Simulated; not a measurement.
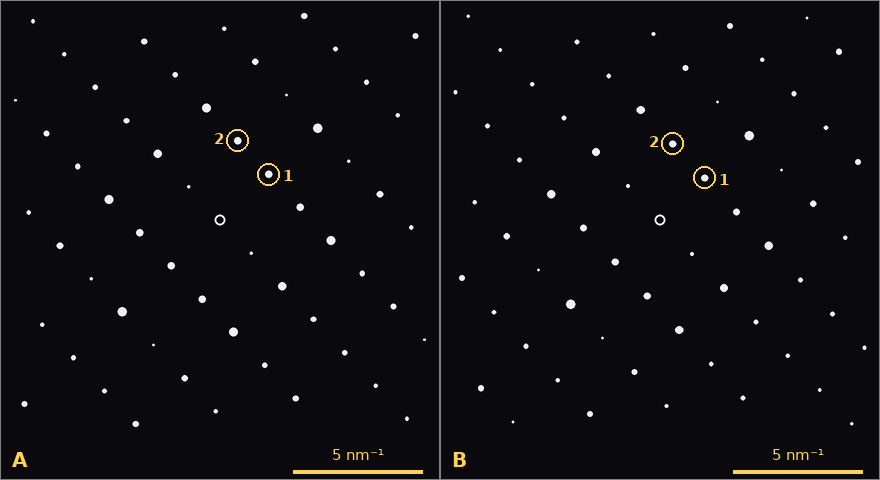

Kinematic electron diffraction patterns (120 kV, B = 0.5 Å², same scale) along [110] of the run's own cell, for the start and the end of one relaxation of SbP with DFT PBE, scalar-relativistic, plane waves, PAW. k mesh 6×6×10. The start is a generated model structure, and the relaxation ends in the nearest stationary point of its symmetry, not necessarily the ground state. Spot 1 is 0 0 -1 and spot 2 is -1 1 -1 in both.

Start structure:

```
Sb P
1.0
     6.38383    0.00000    0.00000
    -3.19191    5.52856    0.00000
     0.00000    0.00000    4.20173
Sb P
3 3
Direct
  0.21818 0.33329 0.00000
  0.66671 0.88489 0.00000
  0.11511 0.78182 0.00000
  0.54972 0.09428 0.50000
  0.54456 0.45028 0.50000
  0.90572 0.45544 0.50000
```

Which pattern belongs to the start structure, and which to the relaxed one?

B is the start: its cell gives d(1) = 4.202 Å, d(2) = 3.345 Å and an angle of 37.2°. A is the relaxed structure, with d(1) = 3.846 Å (-8.5 %), d(2) = 3.183 Å (-4.9 %) and 34.1°.

Name reflections whose intensity changes strongly on relaxation.

4 -4 0 goes from 2.9 to 9.5 % of the strongest spot; 3 -3 -1 goes from 4.5 to 11 % of the strongest spot.

What did the relaxation do to the structure and the energy?

The volume changed by -3.7 % to 23.79 Å³ an atom; with the mean shift removed, the atoms moved by up to 0.16 Å relative to the cell; the space group stayed P-6 (No. 174); the free energy fell by 25 meV an atom. Relaxed cell: a = 6.547 Å, b = 6.547 Å, c = 3.846 Å, α = 90.00°, β = 90.00°, γ = 120.00°.

Run time: the PBE cell relaxation behind this (6 atoms in its input) took 7 min (wall time) on one thread of Arm Neoverse N1, with a peak memory of 0.48 GiB. The command was `dft run input.yaml --threads 1 --pin off --max-ram 2560MiB --backend cpu --events-out ev --progress --plain --runs-dir out`. The host was shared, so the time is rough. The program was a development build.
